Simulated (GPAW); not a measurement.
Property calculation, with input and output: BF₃

The run: property calculation of BF₃, SMILES FB(F)F. Method and program: revPBE/dzp, RKS, dispersion D3(0), scalar-relativistic datasets (GPAW 26.7.0).

The geometry comes from this level: UFF from SMILES.

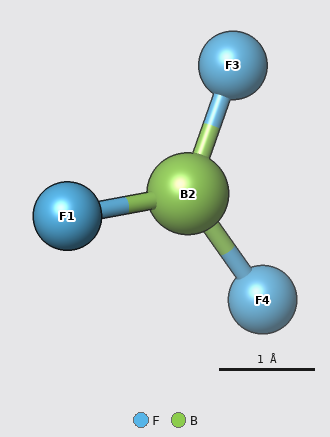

The structure as given in the input (ball-and-stick view, seen at a tilt; atoms are numbered from 1 in the order of the input).

## Input file (mol.py)
```python
import numpy as np
from ase import Atoms
from ase.calculators.mixing import SumCalculator
from ase.io import write
from ase.units import Debye
from dftd3.ase import DFTD3
from gpaw import GPAW
from rdkit import Chem
from rdkit.Chem import AllChem

# Geometry
rd = Chem.AddHs(Chem.MolFromSmiles("FB(F)F"))
AllChem.EmbedMolecule(rd, randomSeed=201)
AllChem.UFFOptimizeMolecule(rd)
mol = Atoms([a.GetSymbol() for a in rd.GetAtoms()], positions=rd.GetConformer().GetPositions())
write("start.xyz", mol)
mol.center(vacuum=4.0)

# Ground state
calc = GPAW(mode="lcao",
            h=0.16,
            basis="dzp",
            maxiter=100,
            xc="revPBE",
            occupations={"name": "fermi-dirac", "width": 0.05},
            txt="-")
mol.calc = SumCalculator([DFTD3(method="revPBE", damping="d3zero"), calc])

energy = mol.get_potential_energy()
print(f"Energy = {energy:.5f} eV")
forces = mol.get_forces()
print("Forces (eV/Ang)")
for symbol, f in zip(mol.symbols, forces):
    print(f'{symbol:2} {f[0]:9.4f} {f[1]:9.4f} {f[2]:9.4f}')
dipole = calc.get_dipole_moment(mol) / Debye
print(f"Dipole: {np.linalg.norm(dipole):.3f} D")
```

Machine: 1 thread of Arm Neoverse N1, 16 GiB of memory available, shared host.

Launch command:
```bash
python mol.py
```

## Log
```
__  _  _
 | _ |_)|_||  |
 |__||  | ||/\| - 26.7.0

units:  Angstrom and eV
cores:  1
OpenMP: False

Versions:
  Python: 3.12.14
  ASE:    3.29.0
  Numpy:  2.5.5
  Scipy:  1.18.1
  Libxc:  7.0.0

        _gpaw.cpython-312-aarch64-linux-gnu.so

Input parameters:
  mode=LCAO(),
  basis={'default': 'dzp'},
  h=0.16,
  maxiter=100,
  occupations=Occupations(name='fermi-dirac', width=0.05),
  xc=XC(name='revPBE')
       .-------------------------.
      /|                         |
     / |                         |
    /  |                         |
   /   |                         |
  /    |                         |
 *     |                         |
 |     |         F               |
 |     |         B               |
 |     |     F      F            |
 |     .-------------------------.
 |    /                         /
 |   /                         /
 |  /                         /
 | /                         /
 |/                         /
 *-------------------------*

Atoms  # Å, Bohr magnetons
|   | symbol |        x |        y |        z |    initial magnetic moments |
|---|--------|----------|----------|----------|-----------------------------|
| 0 |      F | 6.488638 | 4.251697 | 4.000000 | ( 0.0000,  0.0000,  0.0000) |
| 1 |      B | 5.171709 | 4.844306 | 4.019363 | ( 0.0000,  0.0000,  0.0000) |
| 2 |      F | 4.000000 | 4.000000 | 4.029840 | ( 0.0000,  0.0000,  0.0000) |
| 3 |      F | 5.026373 | 6.281227 | 4.018728 | ( 0.0000,  0.0000,  0.0000) |

Unit cell  # Å
| periodic |         x |         y |        z |   lengths |    angles |
|----------|-----------|-----------|----------|-----------|-----------|
|       no | 10.488638 |  0.000000 | 0.000000 | 10.488638 | 90.000000 |
|       no |  0.000000 | 10.281227 | 0.000000 | 10.281227 | 90.000000 |
|       no |  0.000000 |  0.000000 | 8.029840 |  8.029840 | 90.000000 |

Number of symmetries: 1
Symmetry operations  # r_c * U_cc + t_c -> r_c
|   | kind |            matrix            |
|---|------|------------------------------|
| 0 |  E   |  1, 0, 0,  0, 1, 0,  0, 0, 1 |

BZ-sampling:
  Number of BZ points: 1
  Number of IBZ points: 1

  Monkhorst-Pack size: [1, 1, 1]
  Monkhorst-Pack shift: [0, 0, 0]

K-points  # in reciprocal-cell coordinates
|   |                                coordinates |     weight |
|---|--------------------------------------------|------------|
| 0 | (  0.00000000,   0.00000000,   0.00000000) | 1.00000000 |

basis functions: 52
Spin-components: 1 (collinear spins)
Bands:           16
Projectors:      20
Spin-degeneracy: 2
Datatype:        <class 'float'>

  Storage: CPU
  Wave functions: 6_656 bytes (6_656 per core)

Parallelization:
  kpt:    1
  domain: 1
  band:   1

Density:
  Valence electrons: 24.0
  Components: 1
  Grid points: [64 64 52]
  Charge: 0.0  # |e|

Potential:
  Grid points: [64 64 52]

species:
  F:
    name:    Fluorine
    Z:       9.0
    valence: 7
    core:    2
    charge:  0.0  # [|e|]
    file:    F.revPBE.gz
    compensation charges:
      type: gauss
      rc: 0.20  # [Å]
      lmax: 2
    cutoffs:
      filter: 1.14  # [Å]
      core: 0.74  # [Å]
    projectors
    | kind |    occ | energy [eV] | rcut [Å] |
    |------|--------|-------------|----------|
    |   2s |  2.000 |     -29.933 |    0.635 |
    |   2p |  5.000 |     -11.043 |    0.635 |
    |    s |        |      -2.721 |    0.635 |
    |    p |        |      16.168 |    0.635 |
    |    d |        |       0.000 |    0.635 |

    LCAO basis set for F:
      Name: dzp
      File: F.dzp.basis.gz
      Number of radial functions: 5
      Number of spherical harmonics: 13
        l=0, rc=3.8594 Bohr: 2s-sz confined orbital
        l=1, rc=4.8750 Bohr: 2p-sz confined orbital
        l=0, rc=2.0156 Bohr: 2s-dz split-valence wave
        l=1, rc=2.6094 Bohr: 2p-dz split-valence wave
        l=2, rc=4.8750 Bohr: d-type Gaussian polarization
      Number of RI-basis functions 0

  B:
    name:    Boron
    Z:       5.0
    valence: 3
    core:    2
    charge:  0.0  # [|e|]
    file:    B.revPBE.gz
    compensation charges:
      type: gauss
      rc: 0.20  # [Å]
      lmax: 2
    cutoffs:
      filter: 1.14  # [Å]
      core: 1.38  # [Å]
    projectors
    | kind |    occ | energy [eV] | rcut [Å] |
    |------|--------|-------------|----------|
    |   2s |  2.000 |      -9.465 |    0.635 |
    |   2p |  1.000 |      -3.568 |    0.635 |
    |    s |        |      17.746 |    0.635 |
    |    p |        |      23.644 |    0.635 |
    |    d |        |       0.000 |    0.635 |

    LCAO basis set for B:
      Name: dzp
      File: B.dzp.basis.gz
      Number of radial functions: 5
      Number of spherical harmonics: 13
        l=0, rc=6.6719 Bohr: 2s-sz confined orbital
        l=1, rc=8.2188 Bohr: 2p-sz confined orbital
        l=0, rc=3.7500 Bohr: 2s-dz split-valence wave
        l=1, rc=4.6094 Bohr: 2p-dz split-valence wave
        l=2, rc=8.2188 Bohr: d-type Gaussian polarization
      Number of RI-basis functions 0

Reference energy: -8818.109075  # eV

eigensolver:
  <gpaw.new.lcao.eigensolver.LCAOEigensolver object at 0xff7c09c0eed0>
density mixing:
  MSR1-Mixer
  Pratt-step length: 0.05
  Maximum mixing coefficient: 0.75
  Old densities: 10
  SVD Regularization: 0.005
  Good broyden scale: 1.0
  Trust region scale: 1.0
  Backstep threshold: 4.0
  History deletion threshold: 6.0
  Fourier metric: weight=20.0, sigma=0.015

occupation numbers:
  Fermi-Dirac:
    width: 0.0500  # eV

FastPoissonSolver using
    Stencil: 6*3+1=19 point O(h^6) finite-difference Laplacian
    FFT axes: []
    FST axes: [np.int64(2), np.int64(0), np.int64(1)]

xc functional:
  name: revPBE with 2 nearest neighbor stencil
interpolation: tri-quintic # 5. degree polynomial

       .-------------------------.
      /|                         |
     / |                         |
    /  |                         |
   /   |                         |
  /    |                         |
 *     |                         |
 |     |         F               |
 |     |         B               |
 |     |     F      F            |
 |     .-------------------------.
 |    /                         /
 |   /                         /
 |  /                         /
 | /                         /
 |/                         /
 *-------------------------*

Atoms  # Å, Bohr magnetons
|   | symbol |        x |        y |        z |    initial magnetic moments |
|---|--------|----------|----------|----------|-----------------------------|
| 0 |      F | 6.488638 | 4.251697 | 4.000000 | ( 0.0000,  0.0000,  0.0000) |
| 1 |      B | 5.171709 | 4.844306 | 4.019363 | ( 0.0000,  0.0000,  0.0000) |
| 2 |      F | 4.000000 | 4.000000 | 4.029840 | ( 0.0000,  0.0000,  0.0000) |
| 3 |      F | 5.026373 | 6.281227 | 4.018728 | ( 0.0000,  0.0000,  0.0000) |

Unit cell  # Å
| periodic |         x |         y |        z |   lengths |    angles |
|----------|-----------|-----------|----------|-----------|-----------|
|       no | 10.488638 |  0.000000 | 0.000000 | 10.488638 | 90.000000 |
|       no |  0.000000 | 10.281227 | 0.000000 | 10.281227 | 90.000000 |
|       no |  0.000000 |  0.000000 | 8.029840 |  8.029840 | 90.000000 |

Number of symmetries: 1
Symmetry operations  # r_c * U_cc + t_c -> r_c
|   | kind |            matrix            |
|---|------|------------------------------|
| 0 |  E   |  1, 0, 0,  0, 1, 0,  0, 0, 1 |

BZ-sampling:
  Number of BZ points: 1
  Number of IBZ points: 1

  Monkhorst-Pack size: [1, 1, 1]
  Monkhorst-Pack shift: [0, 0, 0]

K-points  # in reciprocal-cell coordinates
|   |                                coordinates |     weight |
|---|--------------------------------------------|------------|
| 0 | (  0.00000000,   0.00000000,   0.00000000) | 1.00000000 |

basis functions: 52
Spin-components: 1 (collinear spins)
Bands:           16
Projectors:      20
Spin-degeneracy: 2
Datatype:        <class 'float'>

  Storage: CPU
  Wave functions: 6_656 bytes (6_656 per core)

Parallelization:
  kpt:    1
  domain: 1
  band:   1

Density:
  Valence electrons: 24.0
  Components: 1
  Grid points: [64 64 52]
  Charge: 0.0  # |e|

Potential:
  Grid points: [64 64 52]

species:
  F:
    name:    Fluorine
    Z:       9.0
    valence: 7
    core:    2
    charge:  0.0  # [|e|]
    file:    F.revPBE.gz
    compensation charges:
      type: gauss
      rc: 0.20  # [Å]
      lmax: 2
    cutoffs:
      filter: 1.14  # [Å]
      core: 0.74  # [Å]
    projectors
    | kind |    occ | energy [eV] | rcut [Å] |
    |------|--------|-------------|----------|
    |   2s |  2.000 |     -29.933 |    0.635 |
    |   2p |  5.000 |     -11.043 |    0.635 |
    |    s |        |      -2.721 |    0.635 |
    |    p |        |      16.168 |    0.635 |
    |    d |        |       0.000 |    0.635 |

    LCAO basis set for F:
      Name: dzp
      File: F.dzp.basis.gz
      Number of radial functions: 5
      Number of spherical harmonics: 13
        l=0, rc=3.8594 Bohr: 2s-sz confined orbital
        l=1, rc=4.8750 Bohr: 2p-sz confined orbital
        l=0, rc=2.0156 Bohr: 2s-dz split-valence wave
        l=1, rc=2.6094 Bohr: 2p-dz split-valence wave
        l=2, rc=4.8750 Bohr: d-type Gaussian polarization
      Number of RI-basis functions 0

  B:
    name:    Boron
    Z:       5.0
    valence: 3
    core:    2
    charge:  0.0  # [|e|]
    file:    B.revPBE.gz
    compensation charges:
      type: gauss
      rc: 0.20  # [Å]
      lmax: 2
    cutoffs:
      filter: 1.14  # [Å]
      core: 1.38  # [Å]
    projectors
    | kind |    occ | energy [eV] | rcut [Å] |
    |------|--------|-------------|----------|
    |   2s |  2.000 |      -9.465 |    0.635 |
    |   2p |  1.000 |      -3.568 |    0.635 |
    |    s |        |      17.746 |    0.635 |
    |    p |        |      23.644 |    0.635 |
    |    d |        |       0.000 |    0.635 |

    LCAO basis set for B:
      Name: dzp
      File: B.dzp.basis.gz
      Number of radial functions: 5
      Number of spherical harmonics: 13
        l=0, rc=6.6719 Bohr: 2s-sz confined orbital
        l=1, rc=8.2188 Bohr: 2p-sz confined orbital
        l=0, rc=3.7500 Bohr: 2s-dz split-valence wave
        l=1, rc=4.6094 Bohr: 2p-dz split-valence wave
        l=2, rc=8.2188 Bohr: d-type Gaussian polarization
      Number of RI-basis functions 0

Reference energy: -8818.109075  # eV

eigensolver:
  <gpaw.new.lcao.eigensolver.LCAOEigensolver object at 0xff7c09adcce0>
density mixing:
  MSR1-Mixer
  Pratt-step length: 0.05
  Maximum mixing coefficient: 0.75
  Old densities: 10
  SVD Regularization: 0.005
  Good broyden scale: 1.0
  Trust region scale: 1.0
  Backstep threshold: 4.0
  History deletion threshold: 6.0
  Fourier metric: weight=20.0, sigma=0.015

occupation numbers:
  Fermi-Dirac:
    width: 0.0500  # eV

FastPoissonSolver using
    Stencil: 6*3+1=19 point O(h^6) finite-difference Laplacian
    FFT axes: []
    FST axes: [np.int64(2), np.int64(0), np.int64(1)]

xc functional:
  name: revPBE with 2 nearest neighbor stencil
interpolation: tri-quintic # 5. degree polynomial

Initialization done in: 4.860 s

convergence criteria:
- Maximum [total energy] change in last 3 cyles: 0.0005 eV / valence electron
- Maximum integral of absolute [dens]ity change: 0.0001 electrons / valence electron
- Maximum integral of absolute [eigenst]ate change: 4e-08 eV^2 / valence electron
maximum number of iterations: 100

SCF iterations
|iter     |     time |      energy | eigst |  dens |
|---------|----------|-------------|-------|-------|
|iter:   1| 00:00:05 |  -20.871931 |      c|       |
|iter:   2| 00:00:05 |  -20.686835 |      c| -1.12 |
|iter:   3| 00:00:06 |  -20.135818 |      c| -1.16 |
|iter:   4| 00:00:07 |  -20.138648 |      c| -1.70 |
|iter:   5| 00:00:08 |  -20.137867c|      c| -2.05 |
|iter:   6| 00:00:08 |  -20.137852c|      c| -3.21 |
|iter:   7| 00:00:09 |  -20.137852c|      c| -3.85 |
|iter:   8| 00:00:10 |  -20.137852c|      c| -4.33c|

Converged in 8 steps
SCF loop duration: 5.150 s (0.644 s/step)
Energy contributions relative to reference atoms: (reference = -8818.109075)

Energy contributions:
  Kinetic:           9.639578
  Coulomb:         -12.907988
  Zero:              0.444533
  External:          0.000000
  Xc:              -17.313975
  Entropy:          -0.000000
  Spinorbit:         0.000000
  ----------------------------
  Free energy:     -20.137852
  Extrapolated:    -20.137852

dipole moment: (0.000154, -0.000008, 0.002553)  # |e|*Ang

Fermi level: -5.687
Eigenvalues  # (at kpt = [0.000, 0.000, 0.000])
| band index |      eig [eV] | occ [0-2] |
|------------|---------------|-----------|
|          0 |       -30.647 |     2.000 |
|        ... |               |           |
|          4 |       -12.855 |     2.000 |
|          5 |       -12.855 |     2.000 |
|          6 |       -11.671 |     2.000 |
|          7 |       -10.375 |     2.000 |
|          8 |       -10.375 |     2.000 |
|          9 |       -10.213 |     2.000 |
|         10 |       -10.213 |     2.000 |
|         11 |        -9.567 |     2.000 |
|         12 |        -1.597 |     0.000 |
|         13 |         0.030 |     0.000 |
|         14 |         4.129 |     0.000 |
|         15 |         4.129 |     0.000 |

Gap: 7.970 eV
Transition (v -> c):
  (s=0, k=0, n=11, [0.00, 0.00, 0.00]) -> (s=0, k=0, n=12, [0.00, 0.00, 0.00])
No difference between direct/indirect transitions
vacuum-level: 0.000  # V
Energy = -20.18691 eV

Forces  # eV/Ang
|        x |        y |        z |
|----------|----------|----------|
| -3.35683 |  1.50007 |  0.09479 |  # F    0
| -0.00416 | -0.00890 | -0.05171 |  # B    1
|  2.98284 |  2.17331 | -0.02467 |  # F    2
|  0.40314 | -3.66863 |  0.01759 |  # F    3

Force computation time: 0.249  # s
Forces (eV/Ang)
F    -3.3552    1.4994    0.0948
B    -0.0042   -0.0089   -0.0517
F     2.9814    2.1723   -0.0247
F     0.4030   -3.6669    0.0176
Dipole: 0.012 D
```

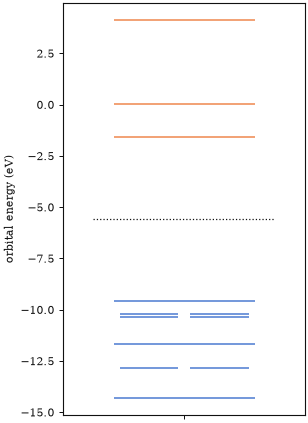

Orbital energies near the frontier; the dotted line parts filled from empty levels, and levels within 0.02 eV of each other stand side by side. Highest filled −9.57 eV, lowest empty −1.60 eV, 7.97 eV apart.

## Key numbers

| quantity | value |
| --- | --- |
| outcome | converged |
| energy relative to the program's reference atoms | −20.1869 eV |
| dispersion energy | −0.001803 hartree |
| basis functions | 52 |
| largest force | 3.689 eV/Å |
| HOMO | −9.57 eV |
| LUMO | −1.60 eV |
| dipole moment | 0.01 D |
| wall time | 11 s |
| peak memory | 0.59 GiB |
